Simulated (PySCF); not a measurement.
## Geometry relaxation, with input and output: BF₂ (charge +2)

- system: BF₂, charge +2, multiplicity 2
- method: HF/6-31G*, UHF (PySCF 2.14.0)

The atoms were displaced at random from an optimised geometry. The geometry is that of the parent species in another charge or spin state. Figures and captions count atoms from 1; the log counts them from 0 in places.

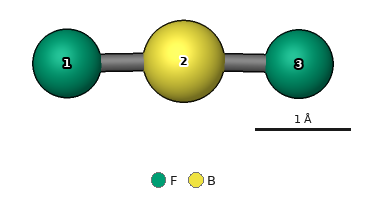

Figure 1. The starting structure (ball-and-stick view, seen on its broad side; atoms are numbered from 1 in the order of the input).

The input (run.py):
```python
import numpy
from pyscf import gto, scf, symm
from pyscf.hessian import thermo
from pyscf.geomopt.geometric_solver import kernel as optimise

mol = gto.M(
    atom='geometry.xyz',
    spin=1,
    charge=2,
    basis='6-31g*',
    verbose=3,
    max_memory=1860,
)

mf = scf.UHF(mol)
mf.conv_tol = 1e-10
mf = mf.newton()
converged, mol_eq = optimise(mf, maxsteps=80)
print('converged:', converged)
print(mol_eq.tostring())

mf.reset(mol_eq)
mol = mol_eq
mf.kernel()
e_tot = mf.e_tot
print('Final energy', e_tot)
hess = mf.Hessian().kernel()
modes = thermo.harmonic_analysis(mol, hess)
print('frequencies (1/cm)', numpy.round(modes['freq_wavenumber'], 1))
symm.geom.TOLERANCE = 1e-3  # for the symmetry number
th = thermo.thermo(mf, modes['freq_au'], 298.15, 101325)
thermo.dump_thermo(mol, th)
```

File geometry.xyz:
```
3
BF2
F      0.335763     1.145719     0.302739
B      0.006437    -0.003216     0.010667
F     -0.309394    -1.125884    -0.326273
```

Machine: 1 thread of Arm Neoverse V2, 112 GiB of memory available, shared host.

Run as:
```bash
OMP_NUM_THREADS=1 python run.py
```

What the program printed:
```
[file] SyntaxWarning: invalid escape sequence '\W'
  S = {(paw_set(r)[0], bool(re.search(r"spin_orbit\W+true|paw_fr", str((r.get("files") or {}).get("input") or "")) or re.search("(?i)spin.orbit\W+(value\W+)?(true|yes)|value\W+spin-orbit", json.dumps(r.get("inputs"), default=str)))) for r in records}

#|     Arguments passed to driver run_optimizer():      |#
customengine              <pyscf.geomopt.geometric_solver.PySCFEngine object>
maxiter                   80
----------------------------------------------------------
Custom engine selected.
Bonds will be generated from interatomic distances less than 1.20 times sum of covalent radii
9 internal coordinates being used (instead of 9 Cartesians)
Internal coordinate system (atoms numbered from 1):
Distance 1-2
Distance 2-3
LinearAngleX 1-2-3
LinearAngleY 1-2-3
Translation-X 1-3
Translation-Y 1-3
Translation-Z 1-3
Rotation-A 1-3
Rotation-B 1-3
Rotation-C 1-3
<class 'geometric.internal.Distance'> : 2
<class 'geometric.internal.LinearAngle'> : 2
<class 'geometric.internal.TranslationX'> : 1
<class 'geometric.internal.TranslationY'> : 1
<class 'geometric.internal.TranslationZ'> : 1
<class 'geometric.internal.RotationA'> : 1
<class 'geometric.internal.RotationB'> : 1
<class 'geometric.internal.RotationC'> : 1
> ===== Optimization Info: ====
> Job type: Energy minimization
> Maximum number of optimization cycles: 80
> Initial / maximum trust radius (Angstrom): 0.100 / 0.300
> Convergence Criteria:
> Will converge when all 5 criteria are reached:
>  |Delta-E| < 1.00e-06
>  RMS-Grad  < 3.00e-04
>  Max-Grad  < 4.50e-04
>  RMS-Disp  < 1.20e-03
>  Max-Disp  < 1.80e-03
> === End Optimization Info ===

Geometry optimization cycle 1
Cartesian coordinates (Angstrom)
 Atom        New coordinates             dX        dY        dZ
   F   0.335763   1.145719   0.302739    0.000000  0.000000  0.000000
   B   0.006437  -0.003216   0.010667    0.000000  0.000000  0.000000
   F  -0.309394  -1.125884  -0.326273    0.000000  0.000000  0.000000

WARN: Mole.unit (angstrom) is changed to Bohr

WARN: HOMO -0.713662902663405 >= LUMO -0.713662902663405

converged SCF energy = -222.365954962467  <S^2> = 0.75703375  2S+1 = 2.0070214
--------------- SecondOrderUHF_Scanner gradients ---------------
         x                y                z
0 F    -0.0586991583    -0.2049511351    -0.0525085808
1 B     0.0710242809     0.2489342986     0.0661263161
2 F    -0.0123251225    -0.0439831636    -0.0136177353
----------------------------------------------
cycle 1: E = -222.365954962  dE = -222.366  norm(grad) = 0.349092
Step    0 : Gradient = 2.015e-01/2.672e-01 (rms/max) Energy = -222.3659549625
Hessian Eigenvalues: 5.00000e-02 5.00000e-02 5.00000e-02 ... 2.50000e-01 9.09319e-01 9.81174e-01

Geometry optimization cycle 2
Cartesian coordinates (Angstrom)
 Atom        New coordinates             dX        dY        dZ
   F   0.356013   1.216988   0.322393    0.020250  0.071269  0.019654
   B  -0.006905  -0.050575  -0.003386   -0.013342 -0.047359 -0.014053
   F  -0.316302  -1.149793  -0.331874   -0.006908 -0.023909 -0.005601
converged SCF energy = -222.400237495025  <S^2> = 0.75452739  2S+1 = 2.0045223
--------------- SecondOrderUHF_Scanner gradients ---------------
         x                y                z
0 F    -0.0184138167    -0.0644871973    -0.0170027975
1 B     0.0203896920     0.0717104468     0.0196559898
2 F    -0.0019758754    -0.0072232495    -0.0026531923
----------------------------------------------
cycle 2: E = -222.400237495  dE = -0.0342825  norm(grad) = 0.103896
Step    1 : Displace = 5.521e-02/7.665e-02 (rms/max) Trust = 1.000e-01 (=) Grad = 5.998e-02/7.710e-02 (rms/max) E (change) = -222.4002374950 (-3.428e-02) Quality = 1.239
Hessian Eigenvalues: 5.00000e-02 5.00000e-02 5.00000e-02 ... 2.49934e-01 6.26474e-01 9.84448e-01

Geometry optimization cycle 3
Cartesian coordinates (Angstrom)
 Atom        New coordinates             dX        dY        dZ
   F   0.365607   1.251167   0.332841    0.009594  0.034180  0.010448
   B  -0.012172  -0.070119  -0.011252   -0.005267 -0.019544 -0.007865
   F  -0.320629  -1.164429  -0.334457   -0.004327 -0.014636 -0.002583
converged SCF energy = -222.405493895841  <S^2> = 0.75469364  2S+1 = 2.0046881
--------------- SecondOrderUHF_Scanner gradients ---------------
         x                y                z
0 F    -0.0072413483    -0.0254739966    -0.0069977310
1 B     0.0063810302     0.0226022294     0.0065887273
2 F     0.0008603180     0.0028717672     0.0004090037
----------------------------------------------
cycle 3: E = -222.405493896  dE = -0.0052564  norm(grad) = 0.0368032
Step    2 : Displace = 2.633e-02/3.700e-02 (rms/max) Trust = 1.414e-01 (+) Grad = 2.125e-02/2.739e-02 (rms/max) E (change) = -222.4054938958 (-5.256e-03) Quality = 1.356
Hessian Eigenvalues: 5.00000e-02 5.00000e-02 5.00000e-02 ... 2.48564e-01 3.80715e-01 9.98508e-01

Geometry optimization cycle 4
Cartesian coordinates (Angstrom)
 Atom        New coordinates             dX        dY        dZ
   F   0.372227   1.275059   0.340890    0.006620  0.023892  0.008049
   B  -0.014874  -0.080919  -0.017395   -0.002702 -0.010800 -0.006144
   F  -0.324547  -1.177522  -0.336362   -0.003917 -0.013092 -0.001905
converged SCF energy = -222.406696179971  <S^2> = 0.75500441  2S+1 = 2.0049982
--------------- SecondOrderUHF_Scanner gradients ---------------
         x                y                z
0 F    -0.0016191526    -0.0057839867    -0.0018050550
1 B     0.0014478929     0.0053177846     0.0020115683
2 F     0.0001712597     0.0004662021    -0.0002065133
----------------------------------------------
cycle 4: E = -222.40669618  dE = -0.00120228  norm(grad) = 0.00860496
Step    3 : Displace = 1.854e-02/2.606e-02 (rms/max) Trust = 2.000e-01 (+) Grad = 4.968e-03/6.272e-03 (rms/max) E (change) = -222.4066961800 (-1.202e-03) Quality = 1.204
Hessian Eigenvalues: 5.00000e-02 5.00000e-02 5.00000e-02 ... 2.46619e-01 3.04013e-01 9.98236e-01

Geometry optimization cycle 5
Cartesian coordinates (Angstrom)
 Atom        New coordinates             dX        dY        dZ
   F   0.374089   1.282045   0.343872    0.001863  0.006985  0.002982
   B  -0.015482  -0.083951  -0.020421   -0.000608 -0.003032 -0.003025
   F  -0.325801  -1.181475  -0.336319   -0.001254 -0.003953  0.000043
converged SCF energy = -222.406775004405  <S^2> = 0.75512658  2S+1 = 2.00512
--------------- SecondOrderUHF_Scanner gradients ---------------
         x                y                z
0 F    -0.0001593094    -0.0006475491    -0.0003917965
1 B     0.0001108547     0.0005877985     0.0006472040
2 F     0.0000484548     0.0000597507    -0.0002554075
----------------------------------------------
cycle 5: E = -222.406775004  dE = -7.88244e-05  norm(grad) = 0.00120251
Step    4 : Displace = 5.688e-03/7.808e-03 (rms/max) Trust = 2.828e-01 (+) Grad = 6.943e-04/8.813e-04 (rms/max) E (change) = -222.4067750044 (-7.882e-05) Quality = 1.128
Hessian Eigenvalues: 5.00000e-02 5.00000e-02 5.00000e-02 ... 2.46619e-01 3.06615e-01 9.98441e-01

Geometry optimization cycle 6
Cartesian coordinates (Angstrom)
 Atom        New coordinates             dX        dY        dZ
   F   0.374288   1.283023   0.344825    0.000199  0.000978  0.000952
   B  -0.015397  -0.084213  -0.021874    0.000085 -0.000262 -0.001453
   F  -0.326086  -1.182191  -0.335818   -0.000284 -0.000716  0.000501
converged SCF energy = -222.406777819467  <S^2> = 0.75514716  2S+1 = 2.0051406
--------------- SecondOrderUHF_Scanner gradients ---------------
         x                y                z
0 F     0.0000544883     0.0001166405    -0.0001522112
1 B    -0.0000939524    -0.0001625459     0.0003677608
2 F     0.0000394641     0.0000459054    -0.0002155496
----------------------------------------------
cycle 6: E = -222.406777819  dE = -2.81506e-06  norm(grad) = 0.00051026
Step    5 : Displace = 1.282e-03/1.475e-03 (rms/max) Trust = 3.000e-01 (+) Grad = 2.946e-04/4.129e-04 (rms/max) E (change) = -222.4067778195 (-2.815e-06) Quality = 1.290
Hessian Eigenvalues: 5.00000e-02 5.00000e-02 5.00000e-02 ... 2.46619e-01 4.22882e-01 9.98459e-01

Geometry optimization cycle 7
Cartesian coordinates (Angstrom)
 Atom        New coordinates             dX        dY        dZ
   F   0.374247   1.283220   0.345717   -0.000041  0.000197  0.000892
   B  -0.015149  -0.084035  -0.023523    0.000247  0.000179 -0.001649
   F  -0.326292  -1.182567  -0.335061   -0.000206 -0.000376  0.000757
converged SCF energy = -222.406779267296  <S^2> = 0.75515375  2S+1 = 2.0051471
--------------- SecondOrderUHF_Scanner gradients ---------------
         x                y                z
0 F     0.0001174705     0.0003554416    -0.0000442866
1 B    -0.0001476606    -0.0003906707     0.0002088802
2 F     0.0000301901     0.0000352291    -0.0001645936
----------------------------------------------
cycle 7: E = -222.406779267  dE = -1.44783e-06  norm(grad) = 0.00062402
Step    6 : Displace = 1.210e-03/1.671e-03 (rms/max) Trust = 3.000e-01 (=) Grad = 3.603e-04/4.670e-04 (rms/max) E (change) = -222.4067792673 (-1.448e-06) Quality = 1.593
Hessian Eigenvalues: 3.93647e-02 5.00000e-02 5.00000e-02 ... 2.46619e-01 4.61335e-01 9.98444e-01

Geometry optimization cycle 8
Cartesian coordinates (Angstrom)
 Atom        New coordinates             dX        dY        dZ
   F   0.373959   1.282959   0.347495   -0.000288 -0.000261  0.001778
   B  -0.014510  -0.083304  -0.027052    0.000639  0.000731 -0.003529
   F  -0.326643  -1.183037  -0.333310   -0.000351 -0.000470  0.001751
converged SCF energy = -222.406781254216  <S^2> = 0.7551556  2S+1 = 2.005149
--------------- SecondOrderUHF_Scanner gradients ---------------
         x                y                z
0 F     0.0001219155     0.0004104281     0.0000674314
1 B    -0.0001317874    -0.0004223677    -0.0000147510
2 F     0.0000098719     0.0000119396    -0.0000526803
----------------------------------------------
cycle 8: E = -222.406781254  dE = -1.98692e-06  norm(grad) = 0.000621978
Step    7 : Displace = 2.585e-03/3.647e-03 (rms/max) Trust = 3.000e-01 (=) Grad = 3.591e-04/4.427e-04 (rms/max) E (change) = -222.4067812542 (-1.987e-06) Quality = 1.287
Hessian Eigenvalues: 3.11368e-02 5.00000e-02 5.00000e-02 ... 2.46619e-01 4.15869e-01 9.98441e-01

Geometry optimization cycle 9
Cartesian coordinates (Angstrom)
 Atom        New coordinates             dX        dY        dZ
   F   0.373725   1.282469   0.348181   -0.000234 -0.000490  0.000687
   B  -0.014174  -0.082796  -0.028566    0.000336  0.000508 -0.001514
   F  -0.326745  -1.183055  -0.332483   -0.000102 -0.000018  0.000827
converged SCF energy = -222.406781801284  <S^2> = 0.7551495  2S+1 = 2.0051429
--------------- SecondOrderUHF_Scanner gradients ---------------
         x                y                z
0 F     0.0000515853     0.0001804179     0.0000469719
1 B    -0.0000523045    -0.0001815384    -0.0000438111
2 F     0.0000007191     0.0000011205    -0.0000031608
----------------------------------------------
cycle 9: E = -222.406781801  dE = -5.47068e-07  norm(grad) = 0.000273936
```

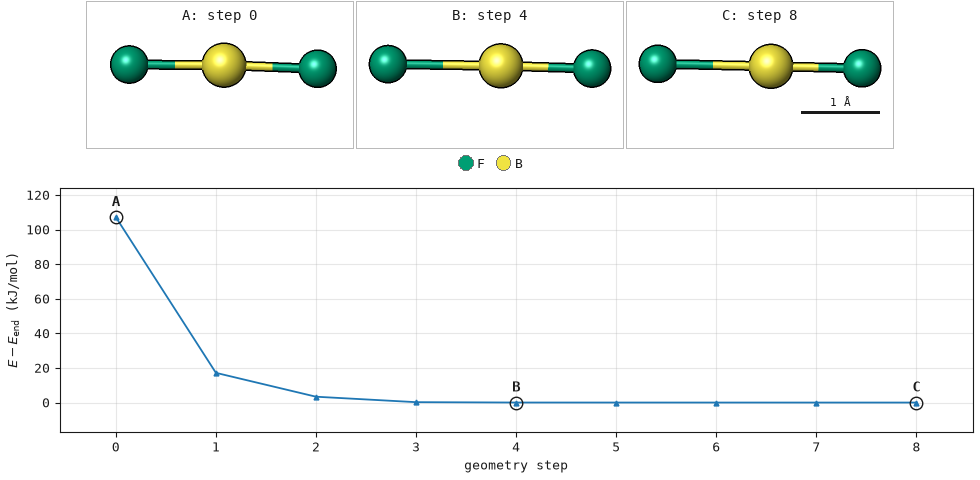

Figure 2. Frames of the relaxation (ball-and-stick view, seen at an oblique angle) above the curves, on which the letters mark them (steps are counted from 0).

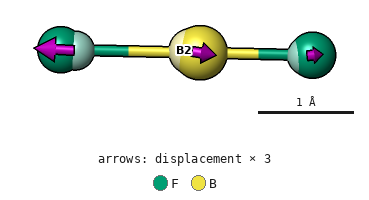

Figure 3. Start (faint) and end (solid) with the displacements as pink arrows, magnified 3 times (ball-and-stick view, seen at an oblique angle). The two geometries are laid on each other by the best rigid fit. F1 moves most after the best rigid fit: 0.15 Å. Largest moves by element: F 0.15 Å, B 0.09 Å. Distances before and after: F1–B2 1.230 → 1.468 Å, B2–F3 1.214 → 1.183 Å. Among the angles that change: F1–B2–F3 177.6° → 180.0°. The energy falls by 107.2 kJ/mol in 8 geometry steps. Largest force component: 13 eV/Å at the start, 0.0093 eV/Å at the end. (Atoms are counted from 1 in the order of the input.)

```
Step    8 : Displace = 1.171e-03/1.626e-03 (rms/max) Trust = 3.000e-01 (=) Grad = 1.582e-04/1.939e-04 (rms/max) E (change) = -222.4067818013 (-5.471e-07) Quality = 1.248
Hessian Eigenvalues: 3.11368e-02 5.00000e-02 5.00000e-02 ... 2.46619e-01 4.15869e-01 9.98441e-01
Converged! =D

converged: True
F           0.37372454        1.28246931        0.34818132
B          -0.01417392       -0.08279556       -0.02856581
F          -0.32674462       -1.18305475       -0.33248251

WARN: HOMO -0.668709825006796 >= LUMO -0.668709825006796

converged SCF energy = -222.406781801284  <S^2> = 0.7551496  2S+1 = 2.005143
Final energy -222.4067818012844
frequencies (1/cm) [ 252.6  275.1  706.2 2034.8]
temperature 298.1500 [K]
pressure 101325.00 [Pa]
Rotational constants [GHz] 2292817399.26820 7.54561 7.54561
Symmetry number 1
Zero-point energy (ZPE) 0.00745 [Eh]   19551.076 [J/mol]
                           tot       elec      trans        rot        vib
Entropy [J/mol/K]       242.093      5.763    157.234     64.132     14.964
Cv [J/mol/K]             38.801      0.000     12.472      8.314     18.015
Cp [J/mol/K]             47.115      0.000     20.786      8.314     18.015
Internal energy [J/mol]                      3718.434   2478.956  22296.749
Internal energy [Eh]   -222.39593  -222.40678
Enthalpy [J/mol]                             6197.391   2478.956  22296.749
Enthalpy [Eh]          -222.39498
Gibbs free energy [J/mol]                  -40681.965 -16642.081  17835.325
Gibbs free energy [Eh] -222.42248
```

Trajectory as extended XYZ (Å, eV, eV/Å), 9 frames, from step=0 to step=8:
```
3
Properties=species:S:1:pos:R:3:forces:R:3 step=0 energy=-6050.88589
F     0.3358    1.1457    0.3027    3.0184  10.5390   2.7001
B     0.0064   -0.0032    0.0107   -3.6522 -12.8007  -3.4004
F    -0.3094   -1.1259   -0.3263    0.6338   2.2617   0.7003
3
Properties=species:S:1:pos:R:3:forces:R:3 step=1 energy=-6051.81876
F     0.3560    1.2170    0.3224    0.9469   3.3161   0.8743
B    -0.0069   -0.0506   -0.0034   -1.0485  -3.6875  -1.0108
F    -0.3163   -1.1498   -0.3319    0.1016   0.3714   0.1364
3
Properties=species:S:1:pos:R:3:forces:R:3 step=2 energy=-6051.96180
F     0.3656    1.2512    0.3328    0.3724   1.3099   0.3598
B    -0.0122   -0.0701   -0.0113   -0.3281  -1.1623  -0.3388
F    -0.3206   -1.1644   -0.3345   -0.0442  -0.1477  -0.0210
3
Properties=species:S:1:pos:R:3:forces:R:3 step=3 energy=-6051.99451
F     0.3722    1.2751    0.3409    0.0833   0.2974   0.0928
B    -0.0149   -0.0809   -0.0174   -0.0745  -0.2735  -0.1034
F    -0.3245   -1.1775   -0.3364   -0.0088  -0.0240   0.0106
3
Properties=species:S:1:pos:R:3:forces:R:3 step=4 energy=-6051.99666
F     0.3741    1.2820    0.3439    0.0082   0.0333   0.0201
B    -0.0155   -0.0840   -0.0204   -0.0057  -0.0302  -0.0333
F    -0.3258   -1.1815   -0.3363   -0.0025  -0.0031   0.0131
3
Properties=species:S:1:pos:R:3:forces:R:3 step=5 energy=-6051.99673
F     0.3743    1.2830    0.3448   -0.0028  -0.0060   0.0078
B    -0.0154   -0.0842   -0.0219    0.0048   0.0084  -0.0189
F    -0.3261   -1.1822   -0.3358   -0.0020  -0.0024   0.0111
3
Properties=species:S:1:pos:R:3:forces:R:3 step=6 energy=-6051.99677
F     0.3742    1.2832    0.3457   -0.0060  -0.0183   0.0023
B    -0.0151   -0.0840   -0.0235    0.0076   0.0201  -0.0107
F    -0.3263   -1.1826   -0.3351   -0.0016  -0.0018   0.0085
3
Properties=species:S:1:pos:R:3:forces:R:3 step=7 energy=-6051.99683
F     0.3740    1.2830    0.3475   -0.0063  -0.0211  -0.0035
B    -0.0145   -0.0833   -0.0271    0.0068   0.0217   0.0008
F    -0.3266   -1.1830   -0.3333   -0.0005  -0.0006   0.0027
3
Properties=species:S:1:pos:R:3:forces:R:3 step=8 energy=-6051.99684
F     0.3737    1.2825    0.3482   -0.0027  -0.0093  -0.0024
B    -0.0142   -0.0828   -0.0286    0.0027   0.0093   0.0023
F    -0.3267   -1.1831   -0.3325    0.0000  -0.0001   0.0002
```

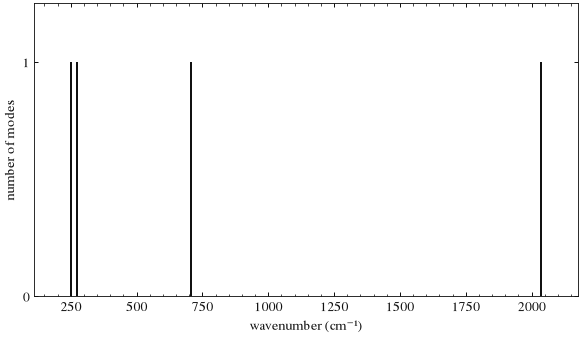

Figure 4. Harmonic vibrational wavenumbers from the force constants; neighbouring modes closer than 8 cm⁻¹ are counted in one stick. 4 modes from 253 to 2035 cm⁻¹, none imaginary.

Summary:

- outcome: converged
- total energy: −222.406782 hartree
- basis functions: 42
- ⟨S²⟩: 0.755
- zero-point energy: 0.007447 hartree
- wavenumbers, lowest and highest: 253 and 2035 cm⁻¹
- wall time: 8.1 s
- peak memory: 0.14 GiB

Remarks:

Further notes kept with the run: dipole of an ion depends on the origin.
